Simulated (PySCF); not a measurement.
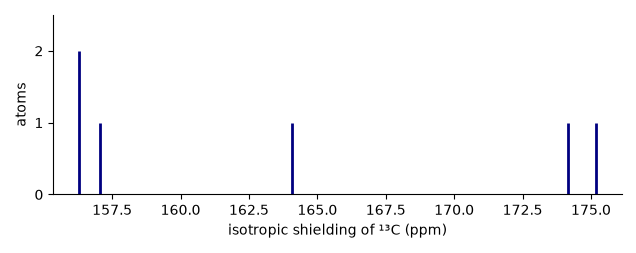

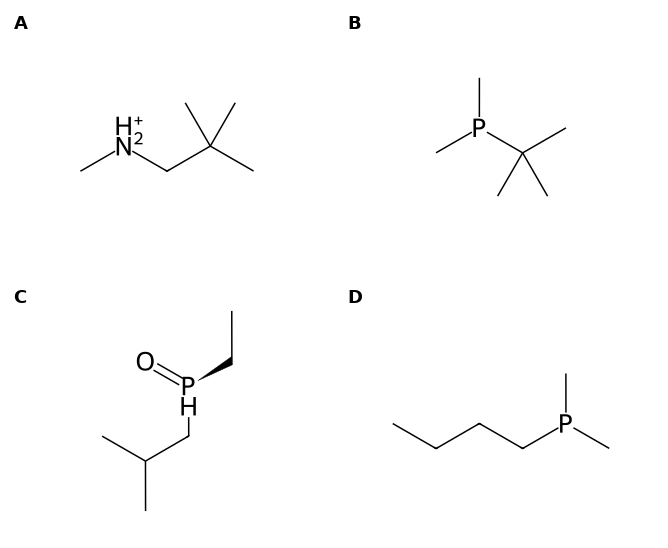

The sticks are computed shieldings of one of the molecules, for one fixed geometry (GFN2-xTB) with near-equal lines merged to their mean. Low shielding means a high chemical shift. Method: GIAO PBE0/pcSseg-1 NMR shielding, non-relativistic, gas phase (PySCF 2.14.0).

### Match the spectrum to a structure.

B, `CP(C)C(C)(C)C`. Its 6 C atoms give lines at 156.3 (2 atoms), 157.1, 164.1, 174.2, 175.2 ppm.

The geometry is semi-empirical. Around P such bond lengths and angles can be off by a tenth of an ångström or more and by several degrees, and values that hang on the shape move with them.

Cost: 4 timed runs behind this (PBE0/pcSseg-1 NMR shielding; inputs of 22 to 23 atoms) took 84 s to 2.6 min of wall time each, on one thread (processor not recorded).
